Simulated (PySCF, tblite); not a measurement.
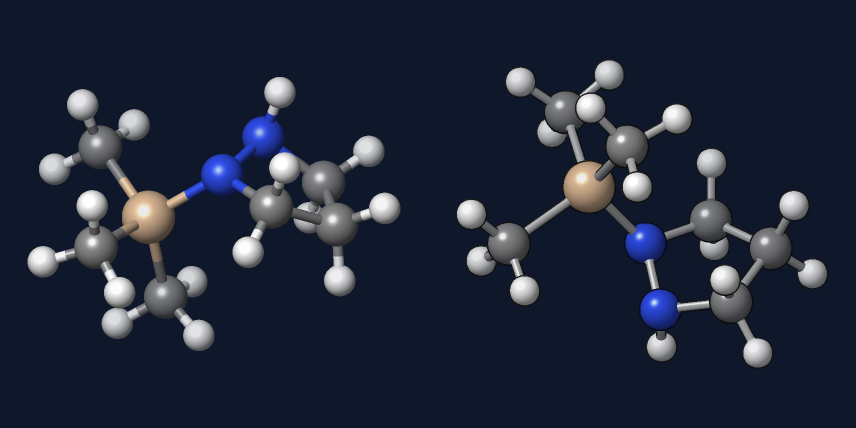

The same structure drawn twice, from different directions. Colours: carbon grey, silicon light orange, nitrogen blue, hydrogen white.

Computed geometry: GFN2-xTB optimisation. A GFN2-xTB frequency run at this geometry shows a minimum.

Which formula does it have?

C₆H₁₆N₂Si, 25 atoms: 6 carbon, 16 hydrogen, 2 nitrogen and 1 silicon.

What is the point group of this geometry?

C1.

Does it have rings?

Independent rings (smallest set): 1 of 5 members.

Write the SMILES.

C[Si](C)(C)N1CCCN1

Name some functional groups or characteristic bonds that it holds.

Among them: Si–N bond.

The parts below concern this one geometry. Atoms keep their numbers from picture to picture.

**Geometry**

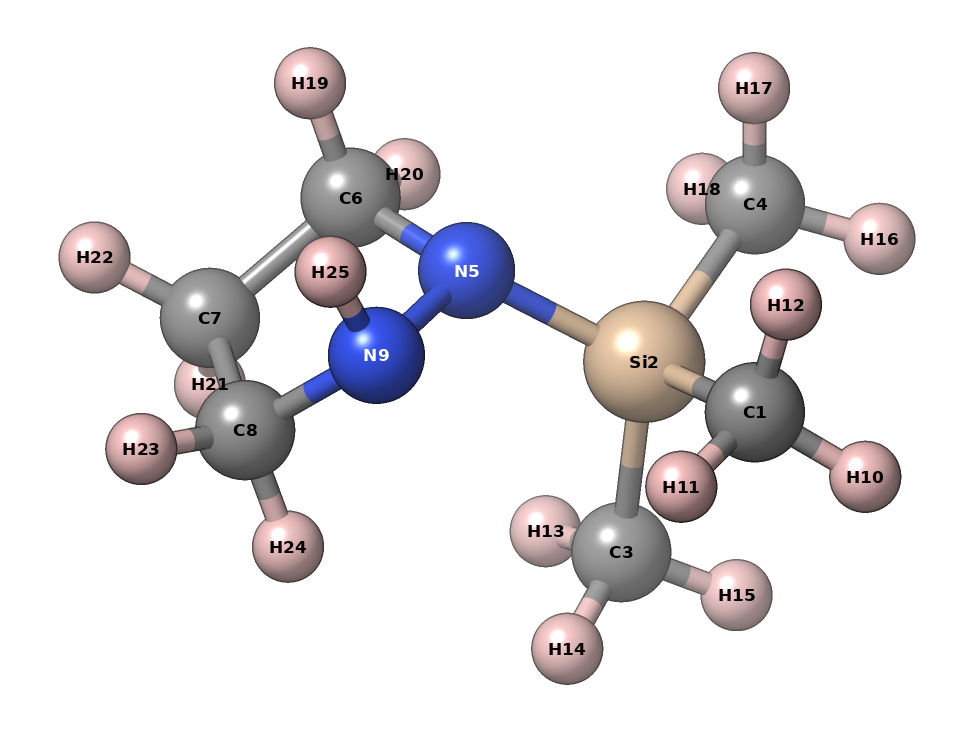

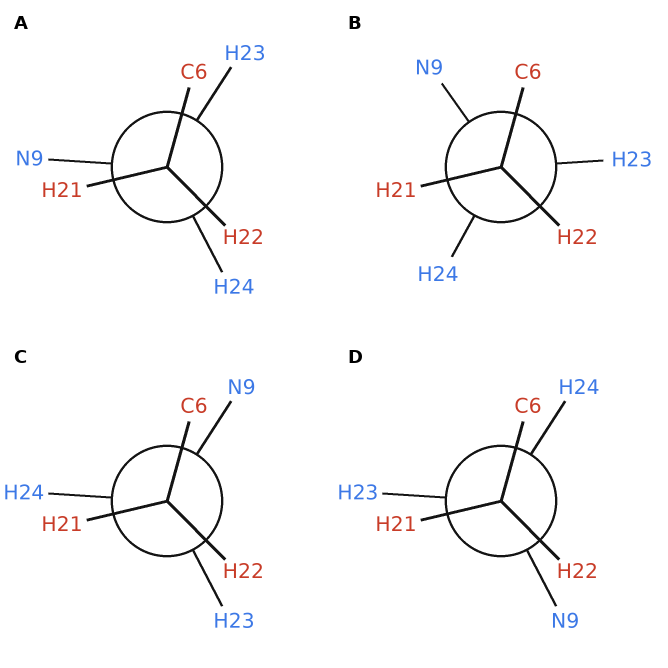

Atoms fade into the background with distance from the viewer. Bonds that would overlap in a projection are set slightly apart. A GFN2-xTB frequency run at this geometry shows a minimum.

Which Newman projection shows the view along C7–C8, with C7 in front?

C. The torsion angle C6–C7–C8–N9 is 9°, synperiplanar (eclipsed).

**Electronic properties**

A GFN2-xTB frequency run at this geometry shows a minimum. Level of theory: PBE0/pcSseg-1, gas phase (PySCF 2.14.0).

Estimate the HOMO–LUMO gap.

7.25 eV.

Estimate the dipole moment.

1.63 D.

What is the HOMO energy (Kohn–Sham orbital)?

−6.28 eV.

**Ring current**

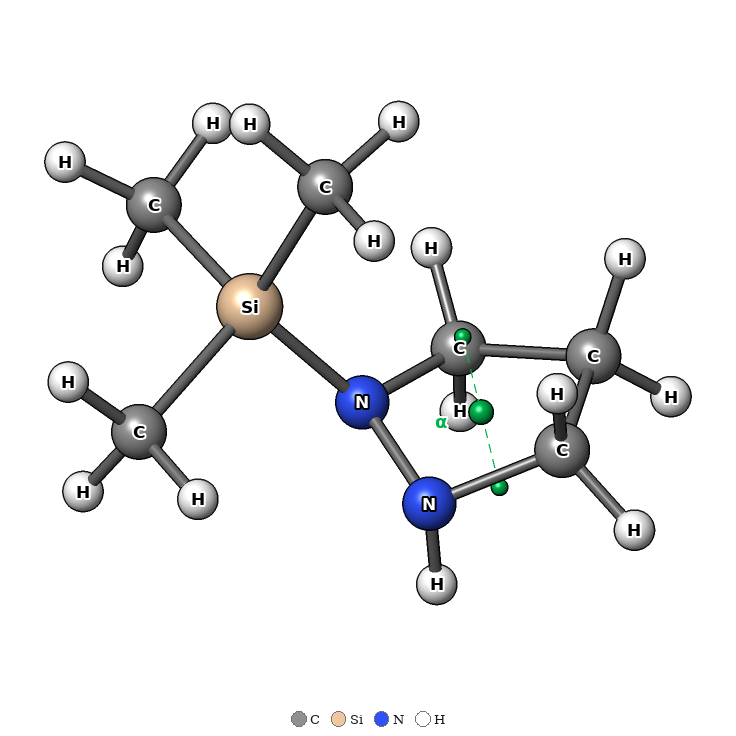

The small points mark where nucleus-independent chemical shifts (NICS) were computed: at the centre of each lettered ring and 1 Å above and below it. A GFN2-xTB frequency run at this geometry shows a minimum. Properties computed with GIAO PBE0/pcSseg-1 NMR shielding, non-relativistic, gas phase (PySCF 2.14.0).

Give NICS(0), NICS(1) and the out-of-plane component NICS(1)zz for each ring (means of the two sides).

```tsv
ring	members	NICS(0)	NICS(1)	NICS(1)zz
α	C3N2	−7.6	−4.5	−10.0
```

Values in ppm.

**NMR shielding**

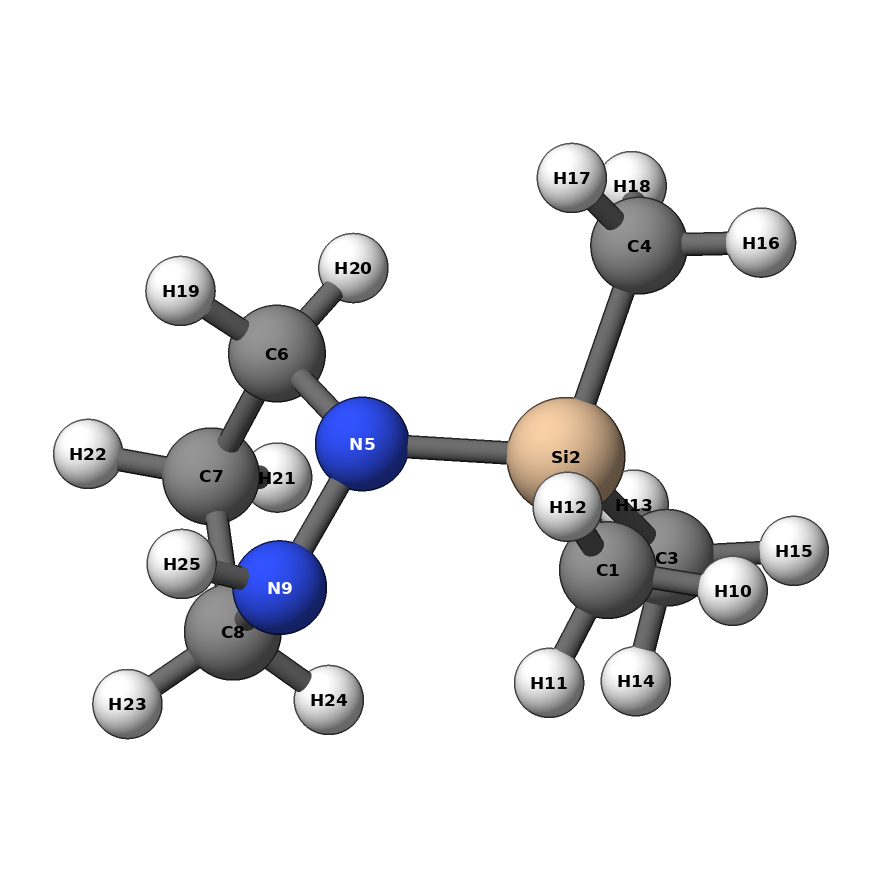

A GFN2-xTB frequency run at this geometry shows a minimum. Properties computed with GIAO PBE0/pcSseg-1 NMR shielding, non-relativistic, gas phase (PySCF 2.14.0). Principal shieldings σ11 ≤ σ22 ≤ σ33, span Ω = σ33 − σ11, skew κ = 3(σiso − σ22)/Ω.

Give the shielding tensors of the C atoms.

```json
{"atom": "C1", "σ11": "178.8", "σ22": "188.1", "σ33": "194.8", "σiso": "187.3", "Ω": "16.1", "κ": "−0.17"}
{"atom": "C3", "σ11": "176.9", "σ22": "186.9", "σ33": "194.6", "σiso": "186.1", "Ω": "17.7", "κ": "−0.13"}
{"atom": "C4", "σ11": "179.3", "σ22": "186.9", "σ33": "195.2", "σiso": "187.1", "Ω": "15.9", "κ": "0.04"}
{"atom": "C6", "σ11": "103.4", "σ22": "133.5", "σ33": "172.3", "σiso": "136.4", "Ω": "68.9", "κ": "0.13"}
{"atom": "C7", "σ11": "119.2", "σ22": "170.0", "σ33": "176.2", "σiso": "155.1", "Ω": "57.0", "κ": "−0.78"}
{"atom": "C8", "σ11": "99.0", "σ22": "133.3", "σ33": "171.2", "σiso": "134.5", "Ω": "72.2", "κ": "0.05"}
```

Shieldings and span in ppm.

**Quadrupole coupling**

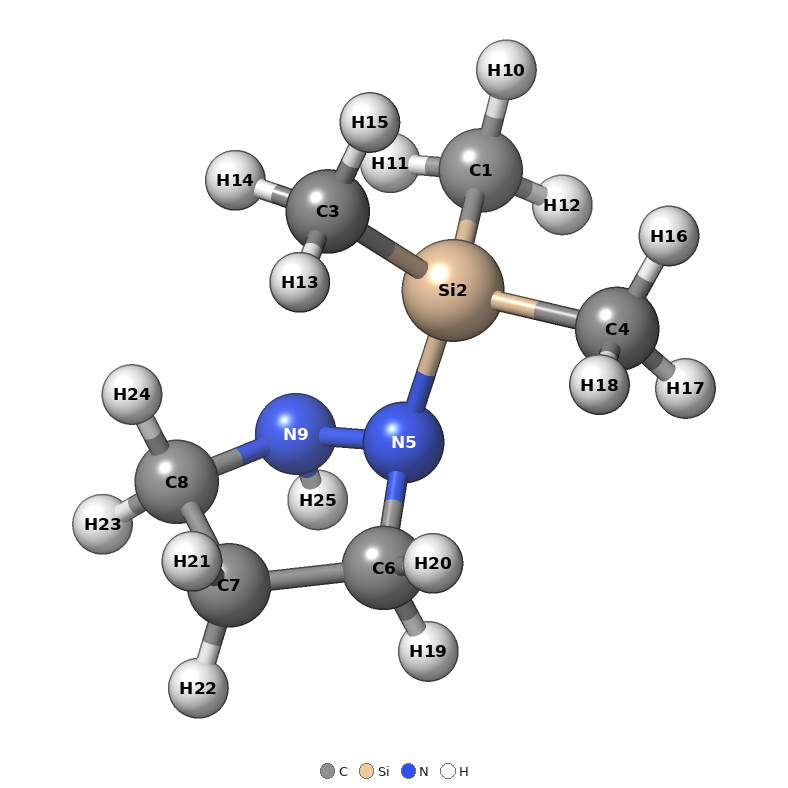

A GFN2-xTB frequency run at this geometry shows a minimum. Electric field gradients from the ground-state density, PBE0/pcSseg-1 (PySCF 2.14.0), non-relativistic apart from any core potentials.

Give the largest field-gradient component, the quadrupole coupling constant and the asymmetry for 14N at N5 (Q = 20.44 mb), 14N at N9 (Q = 20.44 mb), 2H at H10 (Q = 2.86 mb), 2H at H11 (Q = 2.86 mb), 2H at H12 (Q = 2.86 mb), 2H at H13 (Q = 2.86 mb).

| atom | V_zz (a.u.) | e²qQ/h (MHz) | η |
| --- | --- | --- | --- |
| N5 | −1.284 | −6.17 | 0.64 |
| N9 | −1.344 | −6.45 | 0.43 |
| H10 | 0.330 | 0.222 | 0.01 |
| H11 | 0.328 | 0.221 | 0.03 |
| H12 | 0.330 | 0.222 | 0.02 |
| H13 | 0.326 | 0.219 | 0.02 |

The geometry is semi-empirical. Around Si such bond lengths and angles can be off by a tenth of an ångström or more and by several degrees, and values that hang on the shape move with them.

Wall time with 25 atoms in the input: PBE0/pcSseg-1 NMR shielding in PySCF, 72 s, on one thread of Arm Neoverse V1. The hosts were shared with other jobs, which can slow a run.
